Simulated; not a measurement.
# CaS (model cell, started as zinc blende): phonons and vibrational spectra

How does CaS (model cell, started as zinc blende) vibrate, and is this structure a minimum?

Program: an electronic-structure code. Level of theory: DFT PBEsol, scalar-relativistic, plane waves, PAW; PAW set soft_1. Results are calculated unless marked as measured.

The structure was built from a prototype and need not be the compound's stable phase.

**1. Starting point**

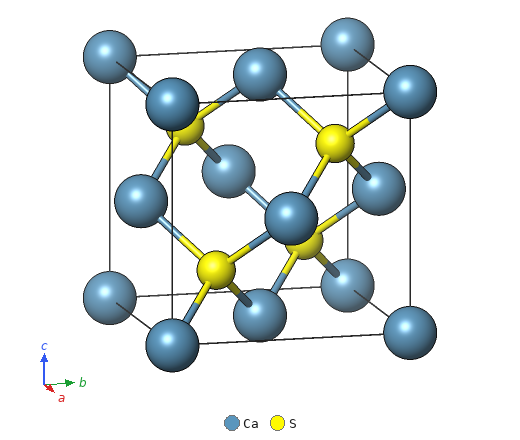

The starting structure, seen slightly off an axis (calcium blue, sulfur yellow). This picture shows the conventional cell, with its axes. Bonds to atoms that aren't drawn are left out. Some periodic images of atoms are drawn too.

Structure file:

```cif
data_structure
_symmetry_space_group_name_H-M 'P 1'
_symmetry_Int_Tables_number 1
_cell_length_a 4.3594
_cell_length_b 4.3594
_cell_length_c 4.3594
_cell_angle_alpha 60.000
_cell_angle_beta 60.000
_cell_angle_gamma 60.000
_cell_volume 58.58
loop_
_atom_site_label
_atom_site_type_symbol
_atom_site_fract_x
_atom_site_fract_y
_atom_site_fract_z
_atom_site_occupancy
Ca1 Ca 0.00000 0.00000 0.00000 1
S2 S 0.25000 0.25000 0.25000 1
```

**2. Relaxation**

Harmonic phonons are second derivatives at a point where the forces vanish, and they are wanted at zero stress, so atoms and cell are relaxed first.

The input, input.yaml:

```yaml
crystal:
  lattice:
    - [0.0, 3.08259, 3.08259]
    - [3.08259, 0.0, 3.08259]
    - [3.08259, 3.08259, 0.0]
  atoms:
    - { symbol: Ca, position: [0.0, 0.0, 0.0] }
    - { symbol: S, position: [0.25, 0.25, 0.25] }
kpoints:
  mp_grid: { grid: [6, 6, 6] }
hamiltonian:
  xc: pbesol
  pseudopotentials: { kind: paw, paw: { folder: soft_1 }, xc_functional: pbe }
scf:
  occupations: { method: gaussian, width: 0.02 }
output:
  forces: true
  stress: true
  eigenvalues: true
relax:
  adjacent_minimum: "off"
  f_tol: 0.005
  max_steps: 80
  cell: { stress_tol: 0.05 }
```

Command:

```console
$ dft run input.yaml --threads 4 --pin off --max-ram 10240MiB --backend cpu --events-out ev --progress --plain --runs-dir out
```

Numbers of over 12 decimals in the logs are rounded to 6 here.

Output:

```text
Engine: dft, aarch64-unknown-linux-gnu
Pseudopotentials: kind: paw
Pseudopotential: Ca, paw, valence charge 10, recommended cutoff 420 eV (normal), soft_1/Ca.paw
Pseudopotential: S, paw, valence charge 6, recommended cutoff 420 eV (normal), soft_1/S.paw
Functional definition: PBEsol
  exchange = pbesol_x
  correlation = pbesol_c
Crystal: 2 atoms, lattice volume = 58.584 Å³
Basis set: ecut = 420 eV, 1139 PW (Γ), exchange–correlation on 60×60×60 points (8 copies of the dense FFT grid, shifted against one another)
Bands: 12, of which v1, the nominal top of the filled ones, is band 8 counted from 1 (7 counted from 0)
Symmetry: 24 space group operations
Space group: F-43m (ITA 216), of the structure as read, at distance tolerance 3.9e-5 Å
k-points: 16 of 216 (time reversal used)
Non-local potential: Ca, projectors of the file, l = 0: 3, l = 1: 2, l = 2: 2
Non-local potential: S, projectors of the file, l = 0: 2, l = 1: 2, l = 2: 1
PAW form: soft (Blöchl's): semilocal exchange-correlation on the pseudo side does not see the compensation charge
PAW frozen core: Ca, regenerated for the run's functional, and the local potential with it (the file was generated under x = pbe(κ = 0.804, μ = 0.219515), c = pbe(β = 0.066725))
PAW frozen core: S, regenerated for the run's functional, and the local potential with it (the file was generated under x = pbe(κ = 0.804, μ = 0.219515), c = pbe(β = 0.066725))
PAW one-centre angular grid: Ca, 110 points (default); XC on 64 Gauss nodes
PAW one-centre angular grid: S, 110 points (default); XC on 64 Gauss nodes
Initial density: superposition of atomic densities (chi_scale 0.1, normalization cell, long waves kept (reshape's long-wave potential 0.00 eV rms))
Initial wavefunctions: pseudopotential atomic-orbital guess
Functional: x = pbesol(κ = 0.804, μ = 0.123457), c = pbesol(β = 0.046)
SCF iter   1: F=—  HF=-2682.875078 eV  |F-HF|=—  |Δ(HF+E_count)|=         —  Δρ=3.58e-2  dr2=1.24e0  ethr=3.10e-3  ⟨swp⟩=8.0  Hψ=1594  notcnv=0
preconditioner: auto → none  [insulator: Δε(μ)=3.535 eV  Ē_g=7.950 eV  σ=0.020 eV  W_gap=1.00  n_scr=14 (ndim 8)  ℏωp=13.7 eV  f_vac=0.000  D(μ)=0.00/eV (n_scr^D=0)  ε∞_Penn≈4.0]
SCF iter   2: F=—  HF=-2682.400761 eV  |F-HF|=—  |Δ(HF+E_count)|=   4.74e-1  Δρ=1.18e-2  dr2=1.24e-1  ethr=3.10e-3  ⟨swp⟩=3.0  Hψ=558  notcnv=0
SCF iter   3: F=—  HF=-2682.393825 eV  |F-HF|=—  |Δ(HF+E_count)|=   6.94e-3  Δρ=5.71e-3  dr2=1.98e-2  ethr=7.75e-4  ⟨swp⟩=2.0  Hψ=312  notcnv=0
SCF iter   4: F=—  HF=-2682.392790 eV  |F-HF|=—  |Δ(HF+E_count)|=   1.04e-3  Δρ=1.66e-3  dr2=2.19e-3  ethr=1.24e-4  ⟨swp⟩=2.6  Hψ=328  notcnv=0
SCF iter   5: F=—  HF=-2682.393407 eV  |F-HF|=—  |Δ(HF+E_count)|=   6.17e-4  Δρ=2.61e-4  dr2=6.05e-5  ethr=1.37e-5  ⟨swp⟩=2.1  Hψ=305  notcnv=0
SCF iter   6: F=—  HF=-2682.393453 eV  |F-HF|=—  |Δ(HF+E_count)|=   4.59e-5  Δρ=5.91e-5  dr2=3.41e-6  ethr=3.78e-7  ⟨swp⟩=2.1  Hψ=262  notcnv=0
SCF iter   7: F=-2682.393452 eV  HF=-2682.393452 eV  |F-HF|=3.04e-8  |Δ(HF+E_count)|=   9.79e-7  Δρ=6.59e-6  dr2=3.62e-8  ethr=6.25e-10  ⟨swp⟩=5.6  Hψ=1182  notcnv=0
SCF 1 converged in 7 iterations: F = -2682.393452 eV  dr2 = 3.62e-8
  greatest PAW one-centre occupation: 0.995 electrons in one spin orbital (limit 2), on the Ca atom at site 0 (counted from 0), in its partial waves of l = 0
relax step   1: F+E_penalty+E_count = -2682.39345211 eV  Δ(F+E_penalty+E_count) = +0.000e0 eV  max|allowed force component| = 7.806e-17 eV/Å  Δτ_max = 0.0000 Å  P = +1.338 GPa  Ω = 58.584 Å³  (7 SCF iters, dr2 threshold 1.00e-7 eV, accepted)
Crystal: 2 atoms, lattice volume = 60.789 Å³
Basis set: ecut = 420 eV, 1243 PW (Γ), exchange–correlation on 60×60×60 points (8 copies of the dense FFT grid, shifted against one another)
Initial density: handed on by an earlier stage of this run
Initial wavefunctions: those handed on with the density
iter 1 solved again at ethr=1.28e-5 eV; its pass at ethr=3.10e-3 eV (dr2=2.04e-3 eV) is discarded
SCF iter   1: F=—  HF=-2682.400689 eV  |F-HF|=—  |Δ(HF+E_count)|=         —  Δρ=1.19e-3  dr2=2.04e-3  ethr=1.28e-5  ⟨swp⟩=2.0  Hψ=1610  notcnv=0
preconditioner: auto → none  [insulator: Δε(μ)=3.593 eV  Ē_g=8.581 eV  σ=0.020 eV  W_gap=1.00  n_scr=14 (ndim 8)  ℏωp=13.5 eV  f_vac=0.062  D(μ)=0.00/eV (n_scr^D=0)  ε∞_Penn≈3.5]
SCF iter   2: F=—  HF=-2682.400310 eV  |F-HF|=—  |Δ(HF+E_count)|=   3.79e-4  Δρ=5.91e-4  dr2=3.14e-4  ethr=1.28e-5  ⟨swp⟩=2.4  Hψ=370  notcnv=0
SCF iter   3: F=—  HF=-2682.400392 eV  |F-HF|=—  |Δ(HF+E_count)|=   8.23e-5  Δρ=2.35e-4  dr2=4.87e-5  ethr=1.97e-6  ⟨swp⟩=2.0  Hψ=257  notcnv=0
SCF iter   4: F=—  HF=-2682.400409 eV  |F-HF|=—  |Δ(HF+E_count)|=   1.64e-5  Δρ=7.15e-5  dr2=4.51e-6  ethr=3.04e-7  ⟨swp⟩=2.1  Hψ=252  notcnv=0
SCF iter   5: F=-2682.400412 eV  HF=-2682.400412 eV  |F-HF|=2.28e-7  |Δ(HF+E_count)|=   3.23e-6  Δρ=1.73e-5  dr2=1.67e-7  ethr=1.25e-9  ⟨swp⟩=5.0  Hψ=1104  notcnv=0
SCF 2 converged in 5 iterations: F = -2682.400412 eV  dr2 = 1.67e-7
relax step   2: F+E_penalty+E_count = -2682.40041228 eV  Δ(F+E_penalty+E_count) = -6.960e-3 eV  max|allowed force component| = 8.558e-17 eV/Å  Δτ_max = 0.0000 Å  P = -0.270 GPa  Ω = 60.789 Å³  energy of the carried Pulay correction = -6.807e-5 eV  (5 SCF iters, dr2 threshold 2.00e-7 eV, accepted)
Crystal: 2 atoms, lattice volume = 60.408 Å³
iter 1 solved again at ethr=3.59e-7 eV; its pass at ethr=3.10e-3 eV (dr2=5.75e-5 eV) is discarded
SCF iter   1: F=—  HF=-2682.400766 eV  |F-HF|=—  |Δ(HF+E_count)|=         —  Δρ=2.04e-4  dr2=5.84e-5  ethr=3.59e-7  ⟨swp⟩=2.0  Hψ=1581  notcnv=0
preconditioner: auto → none  [insulator: Δε(μ)=3.585 eV  Ē_g=8.562 eV  σ=0.020 eV  W_gap=1.00  n_scr=14 (ndim 8)  ℏωp=13.5 eV  f_vac=0.040  D(μ)=0.00/eV (n_scr^D=0)  ε∞_Penn≈3.5]
SCF iter   2: F=—  HF=-2682.400758 eV  |F-HF|=—  |Δ(HF+E_count)|=   8.23e-6  Δρ=9.87e-5  dr2=8.30e-6  ethr=3.59e-7  ⟨swp⟩=2.2  Hψ=304  notcnv=0
SCF iter   3: F=—  HF=-2682.400759 eV  |F-HF|=—  |Δ(HF+E_count)|=   7.77e-7  Δρ=3.79e-5  dr2=1.26e-6  ethr=5.19e-8  ⟨swp⟩=2.0  Hψ=250  notcnv=0
SCF iter   4: F=-2682.400759 eV  HF=-2682.400759 eV  |F-HF|=4.25e-8  |Δ(HF+E_count)|=   1.52e-8  Δρ=1.19e-5  dr2=1.09e-7  ethr=1.14e-9  ⟨swp⟩=4.5  Hψ=933  notcnv=0
SCF 3 converged in 4 iterations: F = -2682.400759 eV  dr2 = 1.09e-7
relax step   3: F+E_penalty+E_count = -2682.40075867 eV  Δ(F+E_penalty+E_count) = -3.464e-4 eV  max|allowed force component| = 8.153e-17 eV/Å  Δτ_max = 0.0000 Å  P = -0.011 GPa  Ω = 60.408 Å³  energy of the carried Pulay correction = -5.648e-5 eV  (4 SCF iters, dr2 threshold 1.82e-7 eV, accepted)
Initial wavefunctions: pseudopotential atomic-orbital guess (no wavefunctions were taken with the density)
iter 1 solved again at ethr=6.92e-7 eV; its pass at ethr=3.10e-3 eV (dr2=1.11e-4 eV) is discarded
SCF iter   1: F=—  HF=-2682.400810 eV  |F-HF|=—  |Δ(HF+E_count)|=         —  Δρ=2.32e-5  dr2=1.30e-7  ethr=6.92e-7  ⟨swp⟩=3.0  Hψ=2088  notcnv=0
eigensolver tolerance schedule: the retry pair's looser diagonalisation over-reported the residual by 853.88 of it (diagonalisation noise at 0.24 of the residual, at the tolerance the schedule requests for it); recorded, not acted on — ethr = c·dr2/N_el stays at c = 1.0e-1
preconditioner: auto → none  [insulator: Δε(μ)=3.588 eV  Ē_g=8.568 eV  σ=0.020 eV  W_gap=1.00  n_scr=14 (ndim 8)  ℏωp=13.5 eV  f_vac=0.041  D(μ)=0.00/eV (n_scr^D=0)  ε∞_Penn≈3.5]
SCF iter   2: F=—  HF=-2682.400820 eV  |F-HF|=—  |Δ(HF+E_count)|=   9.16e-6  Δρ=1.11e-5  dr2=2.51e-8  ethr=8.10e-10  ⟨swp⟩=2.1  Hψ=320  notcnv=0
SCF iter   3: F=—  HF=-2682.400820 eV  |F-HF|=—  |Δ(HF+E_count)|=   2.64e-7  Δρ=4.31e-6  dr2=7.46e-9  ethr=1.57e-10  ⟨swp⟩=2.1  Hψ=245  notcnv=0
SCF iter   4: F=—  HF=-2682.400820 eV  |F-HF|=—  |Δ(HF+E_count)|=   3.32e-8  Δρ=4.27e-7  dr2=3.48e-11  ethr=4.66e-11  ⟨swp⟩=2.0  Hψ=256  notcnv=0
SCF iter   5: F=-2682.400820 eV  HF=-2682.400820 eV  |F-HF|=5.37e-11  |Δ(HF+E_count)|=  4.24e-10  Δρ=1.45e-7  dr2=3.95e-12  ethr=1.00e-12  ⟨swp⟩=6.9  Hψ=850  notcnv=0
SCF 4 converged in 5 iterations: F = -2682.400820 eV  dr2 = 3.95e-12
relax step   4: F+E_penalty+E_count = -2682.40081990 eV  Δ(F+E_penalty+E_count) = -6.123e-5 eV  max|allowed force component| = 9.859e-17 eV/Å  Δτ_max = 0.0000 Å  P = -0.010 GPa  Ω = 60.408 Å³  stress off target by 1.05e-2 GPa  SCF on the basis re-selected at this cell (its energy is not comparable with the rows above)  (5 SCF iters)
basis re-selected at this cell: Δ(F+E_penalty+E_count) = -6.123e-5 eV, ΔP = +0.000 GPa vs the last step (what re-selecting the basis moved, of the pressure what is left beyond the Pulay correction that the steps carried, after the strain that the cell walked since its last selection, with what the two solves' SCF thresholds leave and, on support functions, any second-order correction that the steps lacked; it is no m [...]
SCF converged after 5 iterations
Free energy (F): -2682.400820 eV
Harris-Foulkes:  -2682.400820 eV  (|F-HF|=5.37e-11)
Internal energy: -2682.400820 eV  (E = F + TS)
E sigma→0 (E₀):  -2682.400820 eV
Fermi energy:    4.344674 eV
--- Per-component energies (eV) ---
  E_band       = -174.001895
  E_kinetic    = 360.641806
  E_local      = -1034.348903  (includes V_loc(G=0)·N_el)
  E_nonlocal   = 125.543493
  E_hartree    = 348.855387
  E_xc         = -215.347480
  E_vxc        = -241.498163  (∫ρ·V_xc dr)
  E_paw        = -1435.906946  (= ΣΔE_a)
  E_vpaw       = -82.050885  (= ΣTr[D̂ρ^β])
  E_aug_tail   = -0.000005  (compensation charges beyond the density's cutoff)
  E_ewald      = -832.018916
  E_core_change = 0.180744  (= ΣΔE_core)
  E_smearing   = -0.000000  (= −TS)
  E_closure    = 0.000000  (closes the sum)
  Σ components = -2682.400820   (vs F -2682.400820, Δ=0.00e0)
--- Forces (eV/Å), atoms counted from 1 ---
  atom   1  Ca    -0.00000000    -0.00000000    -0.00000000
  atom   2  S      0.00000000     0.00000000     0.00000000
  max |Σ_I F_I| component: 1.91e-16 eV/Å
--- Stress (GPa, compression-positive) ---
       -0.010499      -0.000000      -0.000000
       -0.000000      -0.010499       0.000000
       -0.000000       0.000000      -0.010499
  P = ⅓ Tr σ = -0.0105 GPa (-0.105 kbar)
--- Band table (eV; the first three rows and the last of 16) ---
  k-point 0: bands = [... 4 lower, -7.4074, 2.3828, 2.3828, 2.3828, 6.1387, 8.4027, 8.4027, 10.5496]
  k-point 1: bands = [... 4 lower, -7.3204, 2.0079, 2.4169, 2.4169, 6.8991, 8.2563, 8.2563, 10.1797]
  k-point 2: bands = [... 4 lower, -7.1454, 1.5176, 2.4761, 2.4761, 7.9097, 8.2796, 8.2796, 9.4230]
  k-point 15: bands = [... 4 lower, -6.9457, 1.5491, 2.1875, 2.5083, 6.4377, 7.8712, 9.1111, 9.4190]
--- Relaxed structure (3 steps of the walk, 3 accepted, 1 SCFs on fresh bases) ---
  F+E_penalty+E_count = -2682.40081990 eV   max|allowed force component| = 9.859e-17 eV/Å   (the final SCF, on the basis selected at the relaxed cell)
  cell:  # Å, volume = 60.4079 Å³
    - [0, 3.114257, 3.114257]
    - [3.114257, 0, 3.114257]
    - [3.114257, 3.114257, 0]
  atoms:
    - { symbol: Ca, position: [0, 0, 0] }
    - { symbol: S, position: [0.25, 0.25, 0.25] }
```

It took 1.8 s on 4 threads of Arm Neoverse V2, shared host; peak memory 0.32 GiB; 5.8 s of CPU time.

Relaxation path:

| step | energy less that of the first step (eV) | largest force component (eV/Å) | pressure (GPa) | volume (Å³) |
| --- | --- | --- | --- | --- |
| 1 | 0.0000 | 0.0000 | 1.34 | 58.58 |
| 2 | -0.0070 | 0.0000 | -0.27 | 60.79 |
| 3 | -0.0073 | 0.0000 | -0.01 | 60.41 |
| 4* | -0.0074 | 0.0000 | -0.01 | 60.41 |

Relaxation steps marked * repeat the geometry before them on a plane-wave basis chosen anew for their cell, so energy and pressure can jump there.

The run keeps the 24 symmetry operations that it works with, so distortions that break them were not tested.

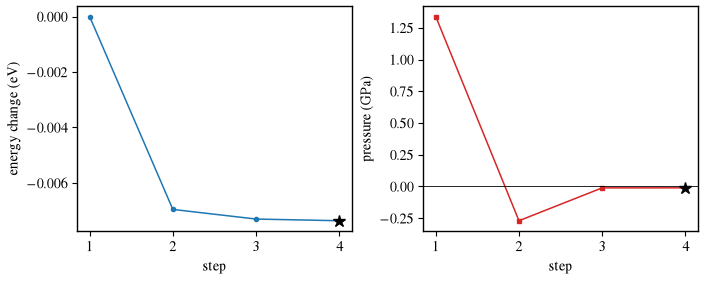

Energy and pressure along the relaxation. Stars mark steps on a basis chosen anew.

| conventional cell, symmetrised | before | after | change |
| --- | --- | --- | --- |
| a (Å) | 6.165 | 6.229 | +1.0 % |
| b (Å) | 6.165 | 6.229 | +1.0 % |
| c (Å) | 6.165 | 6.229 | +1.0 % |
| volume (Å³/atom) | 29.29 | 30.20 | +3.1 % |

Final coordinates:

```xyz
2
Lattice="0.0000 3.1143 3.1143 3.1143 0.0000 3.1143 3.1143 3.1143 0.0000" Properties=species:S:1:pos:R:3 pbc="T T T"
Ca    0.0000    0.0000    0.0000
S     1.5571    1.5571    1.5571
```

This step gave:

- pressure: -0.01050 GPa
- gap on the k-mesh: 3.588 eV
- volume per atom: 30.20 Å³
- direct gap on mesh: 3.728 eV

In this step the volume went from 29.29 to 30.20 Å³/atom.

**3. Relaxing to small forces for the phonons**

Phonons need a cell at rest on their own settings, so the relaxation is repeated with tight tolerances on forces and stress, using the mesh and the filling of the phonon run that follows.

The input, input.yaml:

```yaml
crystal:
  lattice:
    - [0.0, 3.1142573413, 3.1142573413]
    - [3.1142573413, 0.0, 3.1142573413]
    - [3.1142573413, 3.1142573413, 0.0]
  atoms:
    - { symbol: Ca, position: [0.0, 0.0, 0.0] }
    - { symbol: S, position: [0.25, 0.25, 0.25] }
kpoints:
  mp_grid: { grid: [8, 8, 8] }
hamiltonian:
  xc: pbesol
  pseudopotentials: { kind: paw, paw: { folder: soft_1 }, xc_functional: pbe }
scf:
  occupations: { method: fixed }
output:
  forces: true
  stress: true
  eigenvalues: true
  write_density: true
  write_potential: true
  elf: true
  volumetric_format: npy
relax:
  adjacent_minimum: "off"
  f_tol: 0.001
  max_steps: 60
  cell: { stress_tol: 0.01 }
```

Output:

```text
[...]
Crystal: 2 atoms, lattice volume = 60.408 Å³
Basis set: ecut = 420 eV, 1243 PW (Γ), exchange–correlation on 60×60×60 points (8 copies of the dense FFT grid, shifted against one another)
Bands: 12, of which v1, the nominal top of the filled ones, is band 8 counted from 1 (7 counted from 0)
Symmetry: 24 space group operations
[...]
k-points: 29 of 512 (time reversal used)
[...]
k-point 28: bands = [... 4 lower, -6.9437, 1.8088, 1.9042, 2.4970, 6.4936, 7.8530, 9.1026, 9.4676]
--- Relaxed structure (2 steps of the walk, 2 accepted, 1 SCFs on fresh bases) ---
[...]
cell:  # Å, volume = 60.3887 Å³
    - [0, 3.113927, 3.113927]
    - [3.113927, 0, 3.113927]
    - [3.113927, 3.113927, 0]
  atoms:
    - { symbol: Ca, position: [0, 0, 0] }
    - { symbol: S, position: [0.25, 0.25, 0.25] }
[key lines of the parts left out:]
SCF converged after 5 iterations
Free energy (F): -2682.400828 eV
Fermi energy:    2.552750 eV
P = ⅓ Tr σ = 0.0027 GPa (0.027 kbar)
```

Elapsed: 2.4 s, on 4 threads; peak memory 0.34 GiB.

Little changed from the start: no atom moved by 0.005 Å and no cell edge by 0.1 %.

This step gave:

```yaml
pressure: 0.002733 GPa
gap_on_the_k_mesh: 3.589 eV
volume_per_atom: 30.19 Å³
```

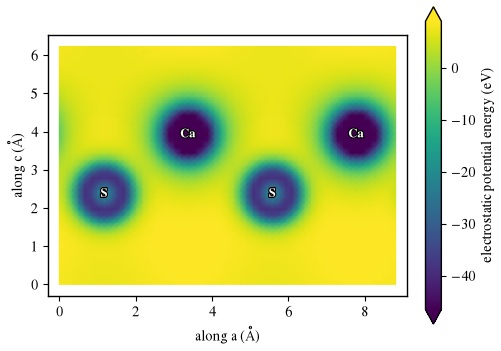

Electrostatic potential energy in the ac plane of a cell with a along [110], b along [-110] and c along [001] of the cube at fractional y = 0.000, with atoms of Ca and S within 0.2 Å of it. With pseudopotentials it is smooth inside the atoms' cores, unlike the true potential. The map starts off the cell's origin, so that atoms lie inside it.

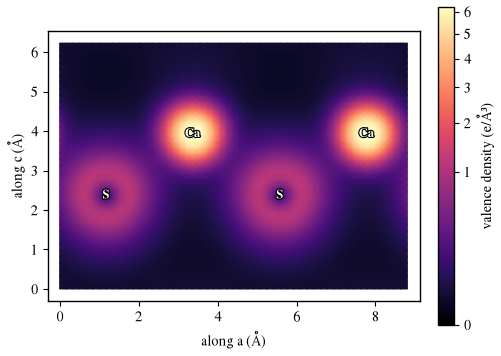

Valence density in the ac plane of a cell with a along [110], b along [-110] and c along [001] of the cube at fractional y = 0.000, with atoms of Ca and S within 0.2 Å of it. It is the smooth field of the valence electrons, not physical close to the nuclei. The map starts off the cell's origin, so that atoms lie inside it. The colour scale is stretched toward low values.

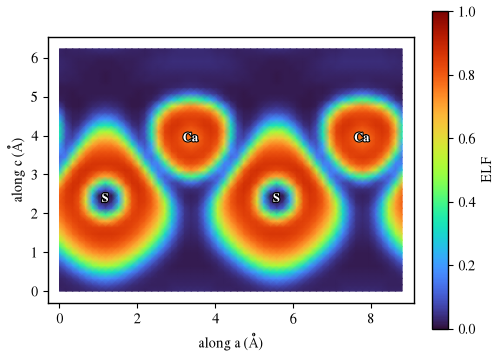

ELF in the ac plane of a cell with a along [110], b along [-110] and c along [001] of the cube at fractional y = 0.000, with atoms of Ca and S within 0.2 Å of it. It is the smooth field of the valence electrons, not physical close to the nuclei. The map starts off the cell's origin, so that atoms lie inside it.

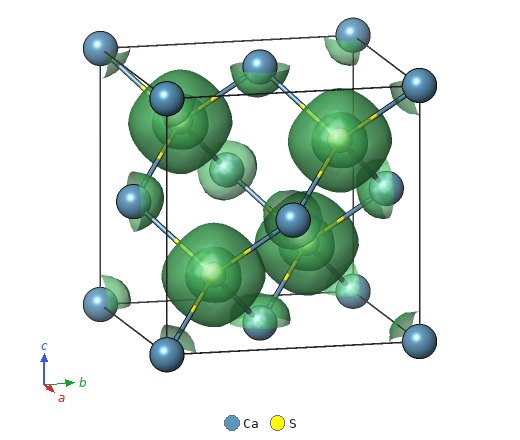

Surface of ELF = 0.8. Bonds to atoms that aren't drawn are left out.

The forces vanish by symmetry and the pressure is 0.003 GPa, within the tolerances set. The cell now holds 30.19 Å³/atom.

(Part 1 of 3 ends here.)

[Logs are printed without paths, hosts, clocks, repeated set-up lines and the standing remarks that a program may print on its own settings, such as how far it seeks lower states.]

[Hosts, paths, dates, database ids (printed as entryN), source tags and the programs' standing remarks are cut or masked in the printed files.]
